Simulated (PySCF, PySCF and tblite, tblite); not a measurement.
# C3H6SSe: a path driven as ring inversion, and NMR exchange

Aim: the barrier and rate of ring inversion in C3H6SSe (`C1C[Se]CS1`), and what it does to NMR lines.

Computed with tblite 0.8.0 (tight binding) and PySCF 2.14.0 (DFT, with response routines of our own); each step states its level. Atoms count from 0 throughout.

## 1. The molecule as given

11 atoms, charge 0, multiplicity 1; geometry from: force field or distance geometry start.

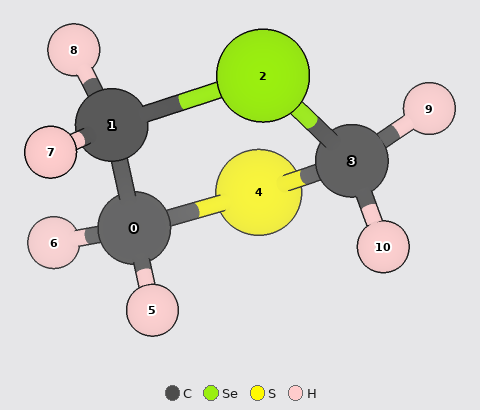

The starting geometry (carbon dark grey, selenium green, sulfur yellow, hydrogen pink), atoms numbered.

## 2. GFN2-xTB relaxation, start minimum

Job settings and geometry (Å):

```
{"job": {"xc": "GFN2-xTB", "basis": "xTB", "kind": "relax"}, "charge": 0, "multiplicity": 1}
C     -0.978200    -0.509300    -0.196100
C     -0.842000     0.923700     0.291400
Se     1.023800     1.237000     0.811000
C      1.613600    -0.346600    -0.144900
S      0.363000    -0.863100    -1.343900
H     -0.945600    -1.216100     0.656700
H     -1.961400    -0.626800    -0.715100
H     -1.495000     1.097700     1.178000
H     -1.106700     1.625400    -0.507200
H      2.567900    -0.143700    -0.649900
H      1.766200    -1.175600     0.594000
```

On the command line:

```console
> OMP_NUM_THREADS=1 python ens_run.py task.json out
```

The driver reads the study from task.json and runs its stages one after another.

Log:

```text
step      E/eV     max force
  0    -432.21487    1.158
  1    -432.26563    0.401
  2    -432.27477    0.150
  3    -432.27667    0.135
  4    -432.27867    0.105
  5    -432.27992    0.115
  6    -432.28118    0.088
  7    -432.28176    0.069
  8    -432.28203    0.044
  9    -432.28213    0.025
 10    -432.28218    0.018
 11    -432.28220    0.015
 12    -432.28223    0.014
 13    -432.28225    0.012
 14    -432.28226    0.009
 15    -432.28227    0.009
 16    -432.28227    0.008
 17    -432.28228    0.010
 18    -432.28229    0.008
 19    -432.28230    0.006
 20    -432.28230    0.006
 21    -432.28231    0.010
 22    -432.28231    0.011
 23    -432.28232    0.007
 24    -432.28232    0.007
 25    -432.28233    0.006
 26    -432.28233    0.010
 27    -432.28234    0.011
 28    -432.28234    0.008
 29    -432.28235    0.006
 30    -432.28235    0.005
 31    -432.28235    0.007
 32    -432.28236    0.005
 33    -432.28236    0.003
```

Relaxing gained 0.067 eV and moved the atoms by 0.03 Å on average (rms).

## 3. Relaxed scan, ring torsion 4 driven

Job settings and geometry (Å):

```
{"job": {"xc": "GFN2-xTB", "basis": "xTB", "coordinate": [["t", [3, 4, 0, 1], 1.0]], "kind": "drive"}, "charge": 0, "multiplicity": 1}
C     -0.997742    -0.502341    -0.180496
C     -0.865991     0.926641     0.299378
Se     1.017243     1.248925     0.829762
C      1.624575    -0.374830    -0.142134
S      0.363799    -0.845304    -1.336763
H     -0.927954    -1.213962     0.643574
H     -1.930349    -0.657529    -0.720723
H     -1.501522     1.124418     1.163142
H     -1.101552     1.632946    -0.498625
H      2.553445    -0.158608    -0.665075
H      1.771471    -1.177685     0.581997
```

Log:

```text
point  coordinate     E/eV
  0     42.600     -432.23069
  1     28.800     -432.12613
  2     13.900     -432.22512
  3      0.200     -432.21452
  4    -13.600     -432.18963
  5    -27.900     -432.17811
  6    -42.500     -432.22749
  7    -55.600     -432.28228
```

Hardware: 1 thread of Intel Xeon 6975P-C, shared host.

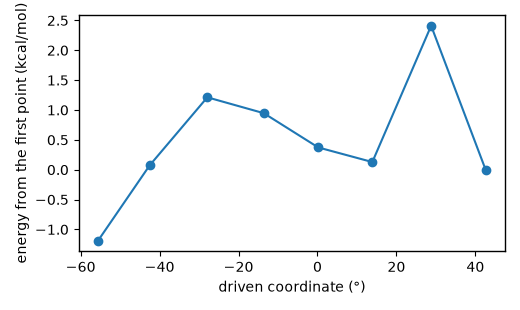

Energy along the scan.

## 4. Nudged elastic band, leg 1

The job, as its differences from that of step 3:

```diff
@@ -1,2 +1,2 @@
-{"job": {"xc": "GFN2-xTB", "basis": "xTB", "coordinate": [["t", [3, 4, 0, 1], 1.0]], "kind": "drive"}, "charge": 0, "multiplicity": 1}
+{"job": {"xc": "GFN2-xTB", "basis": "xTB", "kind": "neb"}, "charge": 0, "multiplicity": 1}
 C     -0.997742    -0.502341    -0.180496
```

Log:

```text
image   E - E0 / eV
  0       0.0000
  1       0.0081
  2       0.0163
  3       0.0362
  4       0.0530
  5       0.0600
  6       0.0567
```

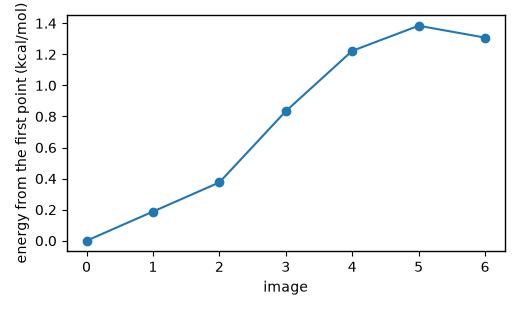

Energy along the band.

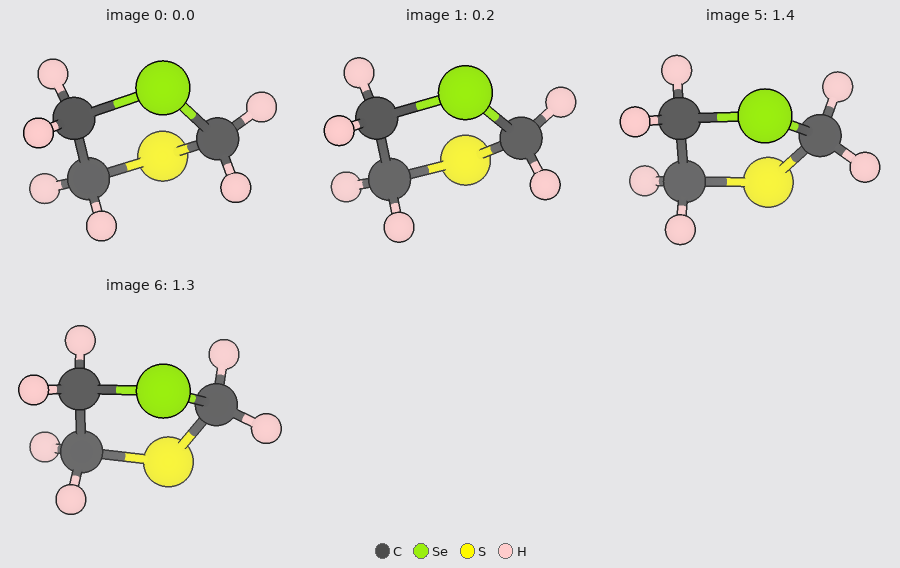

Images along the band, with energies in kcal/mol.

## 5. Saddle search, leg 1

Job settings and geometry (Å):

```
{"job": {"xc": "GFN2-xTB", "basis": "xTB", "kind": "saddle"}, "charge": 0, "multiplicity": 1}
C     -1.115316    -0.521236    -0.132276
C     -0.793264     0.891238     0.288624
Se     0.919729     0.831928     1.258987
C      1.657492    -0.330001    -0.137768
S      0.328203    -1.268129    -0.973612
H     -1.362540    -1.147826     0.725257
H     -1.934675    -0.549287    -0.851643
H     -1.553279     1.292383     0.961931
H     -0.675929     1.554338    -0.570203
H      2.170021     0.275178    -0.887247
H      2.359557    -1.028587     0.317953
```

Log:

```text
step      E/eV     max force
  0    -432.22234   0.0489
  1    -432.22329   0.0087
  2    -432.22329   0.0000
lowest wavenumbers (cm-1): -59.4 214.7 280.8 400.4 552.8 585.6
```

Hardware: 1 thread of Intel Xeon 6975P-C, shared host.

Point group C1; 1 imaginary mode, 59i cm⁻¹, carried by C3, S4, H10, H9. Steps downhill from it reached both ends.

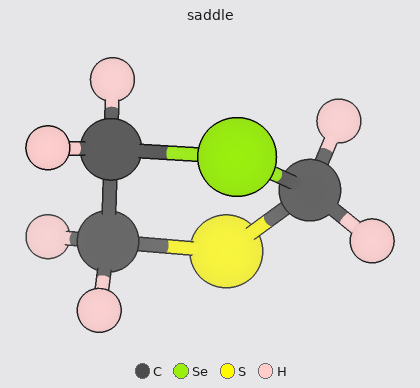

The saddle point.

## 6. Nudged elastic band, leg 2

Job settings and geometry (Å):

```
{"job": {"xc": "GFN2-xTB", "basis": "xTB", "kind": "neb"}, "charge": 0, "multiplicity": 1}
C     -1.116193    -0.530568    -0.162340
C     -0.757558     0.868309     0.279133
Se     0.894561     0.750799     1.344235
C      1.644682    -0.305097    -0.120400
S      0.363276    -1.409899    -0.801935
H     -1.497953    -1.122981     0.670219
H     -1.851830    -0.520054    -0.966135
H     -1.542591     1.305484     0.896141
H     -0.552621     1.520658    -0.572717
H      1.988917     0.370194    -0.905917
H      2.471407    -0.913358     0.242222
```

Log:

```text
image   E - E0 / eV
  0       0.0000
  1       0.0157
  2       0.0479
  3       0.0462
  4       0.0122
  5      -0.0301
  6      -0.0567
```

Hardware: 1 thread of Intel Xeon 6975P-C, shared host.

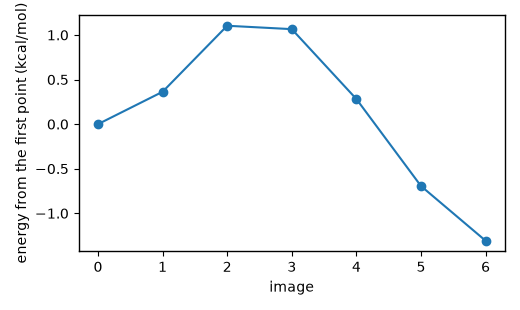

Energy along the band.

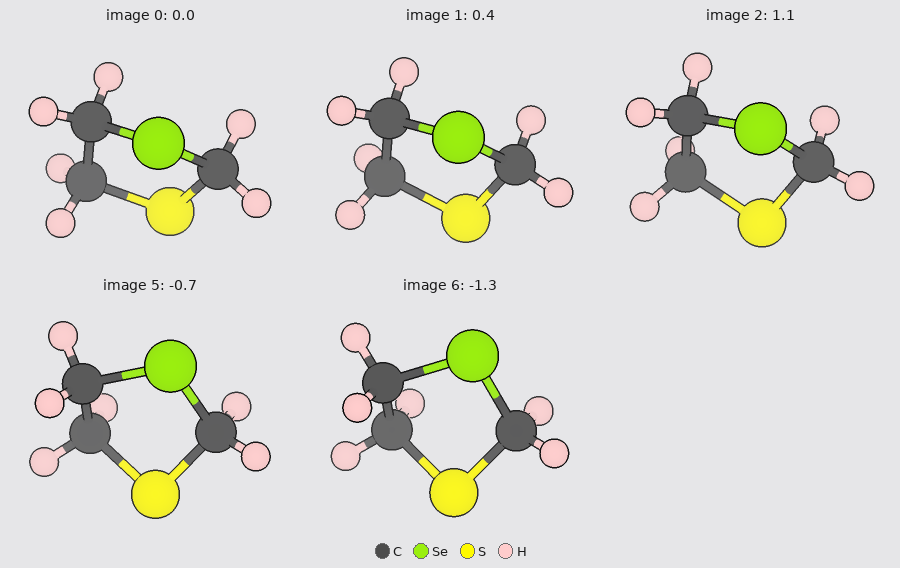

Images along the band, with energies in kcal/mol.

## 7. Saddle search, leg 2

Job settings and geometry (Å):

```
{"job": {"xc": "GFN2-xTB", "basis": "xTB", "kind": "saddle"}, "charge": 0, "multiplicity": 1}
C     -1.072024    -0.518666    -0.194465
C     -0.742667     0.855022     0.383238
Se     1.005295     0.862404     1.298996
C      1.613802    -0.333571    -0.132554
S      0.377928    -1.639766    -0.259604
H     -1.821585    -1.042621     0.397077
H     -1.435751    -0.416117    -1.216454
H     -1.499652     1.178634     1.096993
H     -0.666214     1.601393    -0.411151
H      1.662002     0.224802    -1.068488
H      2.578865    -0.771514     0.106413
```

Log:

```text
step      E/eV     max force
  0    -432.17779   0.0615
  1    -432.17802   0.0941
  2    -432.17581   0.1563
  3    -432.17787   0.0327
  4    -432.17763   0.0172
  5    -432.17755   0.0099
  6    -432.17756   0.0000
lowest wavenumbers (cm-1): -115.6 171.5 280.6 404.6 552.5 580.5
```

Point group C1; 1 imaginary mode, 116i cm⁻¹, carried by C0, C1, H5, H6. Steps downhill from it reached both ends.

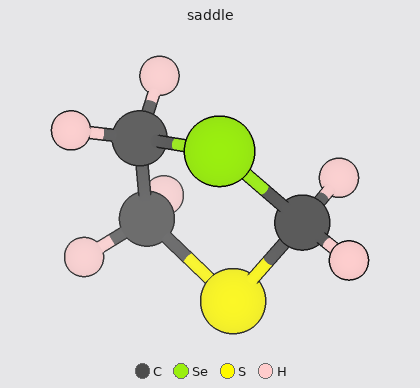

The saddle point.

## 8. DFT refinement, start: B3LYP-D3(BJ)/def2-SVP

Job settings and geometry (Å):

```
{"job": {"xc": "B3LYP", "basis": "def2-SVP", "kind": "refine"}, "charge": 0, "multiplicity": 1}
C     -0.997742    -0.502341    -0.180496
C     -0.865991     0.926641     0.299378
Se     1.017243     1.248925     0.829762
C      1.624575    -0.374830    -0.142134
S      0.363799    -0.845304    -1.336763
H     -0.927954    -1.213962     0.643574
H     -1.930349    -0.657529    -0.720723
H     -1.501522     1.124418     1.163142
H     -1.101552     1.632946    -0.498625
H      2.553445    -0.158608    -0.665075
H      1.771471    -1.177685     0.581997
```

Log:

```text
step      E/eV     max force
  0    -79381.97040   0.4579
  1    -79381.99856   0.1358
  2    -79382.00149   0.1484
  3    -79382.00205   0.0530
  4    -79382.00238   0.0175
  5    -79382.00247   0.0254
  6    -79382.00251   0.0112
```

It took 40 s on 1 thread of Intel Xeon 6975P-C, shared host; peak memory 0.62 GiB.

Gain 0.032 eV; displacement 0.09 Å root mean square.

DFT refinement, saddle of leg 1: B3LYP-D3(BJ)/def2-SVP:

Job settings and geometry (Å):

```
{"job": {"xc": "B3LYP", "basis": "def2-SVP", "kind": "refine"}, "charge": 0, "multiplicity": 1}
C     -1.116000    -0.522939    -0.130522
C     -0.789425     0.890232     0.285093
Se     0.911425     0.815766     1.274416
C      1.650709    -0.327679    -0.136025
S      0.324637    -1.261717    -0.982667
H     -1.349217    -1.148312     0.732613
H     -1.943050    -0.557117    -0.839027
H     -1.552005     1.304927     0.944647
H     -0.650875     1.543828    -0.578569
H      2.156963     0.292094    -0.877605
H      2.356837    -1.029083     0.307644
```

Log:

```text
step      E/eV     max force
  0    -79381.93337   0.4221
  1    -79381.95014   0.1553
  2    -79381.93949   0.1780
  3    -79381.93539   0.0918
  4    -79381.92954   0.1454
  5    -79381.92252   0.0752
  6    -79381.91413   0.2095
  7    -79381.92248   0.0566
  8    -79381.91798   0.0658
  9    -79381.91296   0.0799
 10    -79381.90387   0.2077
 11    -79381.91135   0.0849
 12    -79381.90933   0.0651
 13    -79381.90293   0.1706
 14    -79381.90768   0.0668
 15    -79381.90559   0.0560
 16    -79381.90331   0.0870
 17    -79381.90277   0.0832
 18    -79381.90136   0.1114
 19    -79381.90011   0.0720
 20    -79381.89654   0.0632
 21    -79381.89286   0.0893
 22    -79381.88305   0.1236
 23    -79381.87523   0.1181
 24    -79381.86242   0.2835
```

Run time: 2.4 min. Hardware: 1 thread of Intel Xeon 6975P-C, shared host; peak memory 0.61 GiB.

Why it failed: The run ended before it met its thresholds. Numbers from the part that failed are no properties of the molecule.

## 9. Shieldings, start: PBE0/pcSseg-1 in chloroform

Job settings and geometry (Å):

```
{"job": {"kind": "nmr", "xc": "PBE0", "basis": "pcSseg-1", "solvent": "chloroform", "pop": false}, "charge": 0, "multiplicity": 1}
C     -0.997742    -0.502341    -0.180496
C     -0.865991     0.926641     0.299378
Se     1.017243     1.248925     0.829762
C      1.624575    -0.374830    -0.142134
S      0.363799    -0.845304    -1.336763
H     -0.927954    -1.213962     0.643574
H     -1.930349    -0.657529    -0.720723
H     -1.501522     1.124418     1.163142
H     -1.101552     1.632946    -0.498625
H      2.553445    -0.158608    -0.665075
H      1.771471    -1.177685     0.581997
```

Log:

```text
coarse grid: 44024 points
cycle   1  E = -2916.8022447946  dE = -5.267e-01  |g| = 6.650e-01  |ddm| = 3.243e+00
cycle   2  E = -2916.8100756442  dE = -7.831e-03  |g| = 3.821e-01  |ddm| = 3.949e-01
cycle   3  E = -2916.8185500447  dE = -8.474e-03  |g| = 1.083e-01  |ddm| = 2.685e-01
cycle   4  E = -2916.8202689619  dE = -1.719e-03  |g| = 2.970e-02  |ddm| = 1.231e-01
cycle   5  E = -2916.8205131585  dE = -2.442e-04  |g| = 5.022e-03  |ddm| = 2.990e-02
cycle   6  E = -2916.8205187318  dE = -5.573e-06  |g| = 8.846e-04  |ddm| = 7.025e-03
final grid: 90680 points
cycle   7  E = -2916.8205040677  dE =  7.452e-09  |g| = 1.113e-03  |ddm| = 2.866e-03
cycle   8  E = -2916.8205039519  dE =  1.158e-07  |g| = 1.448e-03  |ddm| = 2.821e-03
cycle   9  E = -2916.8205043331  dE = -3.812e-07  |g| = 1.028e-04  |ddm| = 1.388e-03
cycle  10  E = -2916.8205043359  dE = -2.843e-09  |g| = 3.040e-05  |ddm| = 1.413e-04
cycle  11  E = -2916.8205043361  dE = -2.365e-10  |g| = 2.630e-06  |ddm| = 2.712e-05
converged SCF energy = -2916.8205043361

GIAO shielding tensors (ppm)
atom      isotropic    diamagn.    paramagn.     s11        s22        s33       span
  0 C      140.167     248.911    -108.744    103.382    157.121    159.997     56.615
  1 C      144.076     246.153    -102.077     98.292    159.390    174.544     76.252
  2 Se    1433.037    2997.558   -1564.520    961.035   1300.833   2037.244   1076.209
  3 C      144.311     248.992    -104.681     95.165    162.023    175.746     80.581
  4 S      440.728    1054.929    -614.201    265.385    412.998    643.800    378.415
  5 H       28.877      29.524      -0.648     22.602     26.605     37.423     14.821
  6 H       28.273      28.611      -0.338     21.988     25.692     37.139     15.151
  7 H       28.272      28.408      -0.136     21.602     26.007     37.206     15.604
  8 H       28.431      28.672      -0.241     21.641     26.343     37.309     15.668
  9 H       27.724      28.534      -0.811     21.098     25.584     36.489     15.391
 10 H       27.512      28.940      -1.427     19.071     26.235     37.230     18.159
```

It took 9.2 s on 1 thread of Intel Xeon 6975P-C, shared host; peak memory 0.75 GiB.

In short: HOMO -6.29 eV, LUMO -0.27 eV; dipole 1.77 D.

## 10. Shieldings, saddle of leg 2: PBE0/pcSseg-1 in chloroform

Job settings and geometry (Å):

```
{"job": {"kind": "nmr", "xc": "PBE0", "basis": "pcSseg-1", "solvent": "chloroform", "pop": false}, "charge": 0, "multiplicity": 1}
C     -1.062520    -0.499678    -0.217349
C     -0.769221     0.864620     0.404314
Se     1.041816     0.958015     1.190937
C      1.629682    -0.354302    -0.144393
S      0.369098    -1.640445    -0.185306
H     -1.851807    -1.025135     0.317936
H     -1.360083    -0.383041    -1.259717
H     -1.469599     1.100726     1.205805
H     -0.824302     1.649605    -0.352699
H      1.722214     0.127856    -1.118620
H      2.574722    -0.798224     0.159093
```

Log:

```text
coarse grid: 44024 points
cycle   1  E = -2916.7968278888  dE = -5.287e-01  |g| = 6.678e-01  |ddm| = 3.258e+00
cycle   2  E = -2916.8046167494  dE = -7.789e-03  |g| = 3.889e-01  |ddm| = 4.192e-01
cycle   3  E = -2916.8136366185  dE = -9.020e-03  |g| = 1.076e-01  |ddm| = 2.863e-01
cycle   4  E = -2916.8152843356  dE = -1.648e-03  |g| = 2.893e-02  |ddm| = 1.245e-01
cycle   5  E = -2916.8155154079  dE = -2.311e-04  |g| = 5.177e-03  |ddm| = 3.001e-02
cycle   6  E = -2916.8155215213  dE = -6.113e-06  |g| = 8.500e-04  |ddm| = 7.168e-03
final grid: 90680 points
cycle   7  E = -2916.8155300971  dE = -1.810e-08  |g| = 1.002e-03  |ddm| = 2.869e-03
cycle   8  E = -2916.8155300380  dE =  5.910e-08  |g| = 1.250e-03  |ddm| = 2.670e-03
cycle   9  E = -2916.8155303177  dE = -2.798e-07  |g| = 7.937e-05  |ddm| = 1.292e-03
cycle  10  E = -2916.8155303194  dE = -1.658e-09  |g| = 2.480e-05  |ddm| = 1.183e-04
cycle  11  E = -2916.8155303196  dE = -1.573e-10  |g| = 2.330e-06  |ddm| = 2.129e-05
converged SCF energy = -2916.8155303196

GIAO shielding tensors (ppm)
atom      isotropic    diamagn.    paramagn.     s11        s22        s33       span
  0 C      146.009     247.736    -101.726     93.012    171.415    173.601     80.589
  1 C      147.902     244.936     -97.034     91.287    174.155    178.263     86.976
  2 Se    1308.680    2997.661   -1688.982    766.522   1191.840   1967.677   1201.156
  3 C      140.756     249.632    -108.876     95.509    157.120    169.639     74.130
  4 S      404.851    1054.573    -649.722    159.501    410.884    644.167    484.666
  5 H       28.272      28.606      -0.334     21.918     26.246     36.651     14.733
  6 H       28.310      28.979      -0.669     21.061     26.872     36.998     15.937
  7 H       28.238      28.171       0.067     21.649     26.184     36.881     15.232
  8 H       28.197      28.703      -0.505     20.275     26.968     37.349     17.074
  9 H       27.563      29.105      -1.543     19.070     26.308     37.311     18.241
 10 H       27.870      28.626      -0.756     21.406     25.359     36.847     15.441
```

Wall time 12 s (1 thread of Intel Xeon 6975P-C, shared host); peak memory 0.74 GiB.

In short: HOMO -6.16 eV, LUMO -0.32 eV; dipole 2.16 D.

The fields below are evaluated on a grid from the run's orbitals.

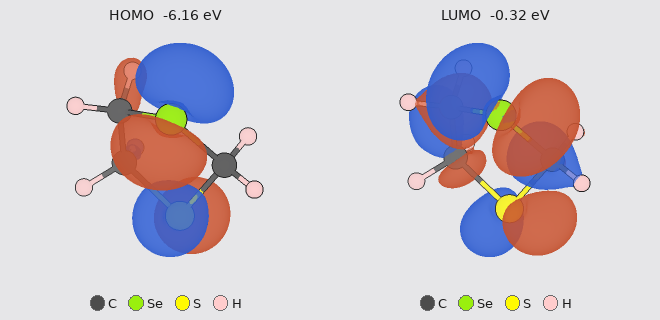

Frontier orbitals at PBE0/pcSseg-1; each surface holds 70 % of the orbital's density, blue and red mark the sign.

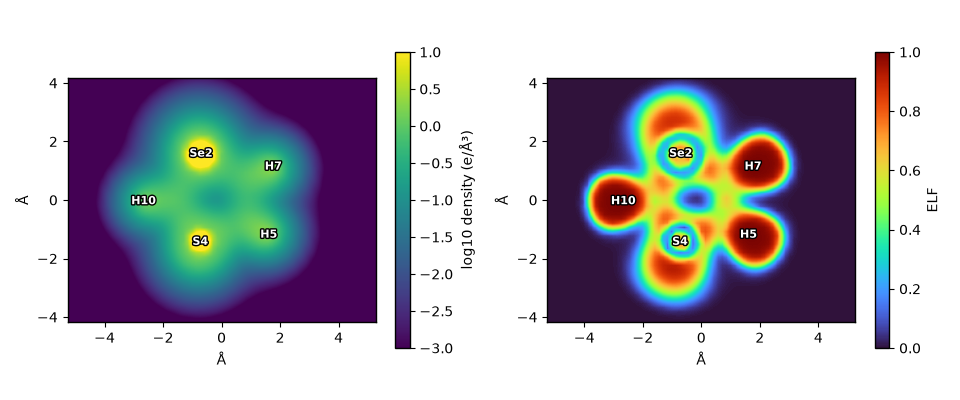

Density (left) and ELF (right) in a plane through or near 5 of the atoms.

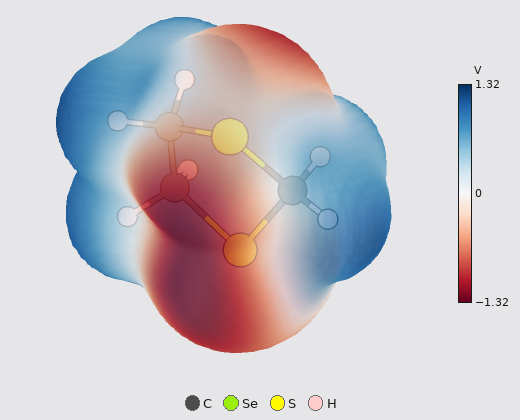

Electrostatic potential on the surface of density 0.002 e/bohr³; red is low, blue high. It runs from -1.32 V near S4 to 1.11 V near H10.

(Continued in part 2 of 2.)
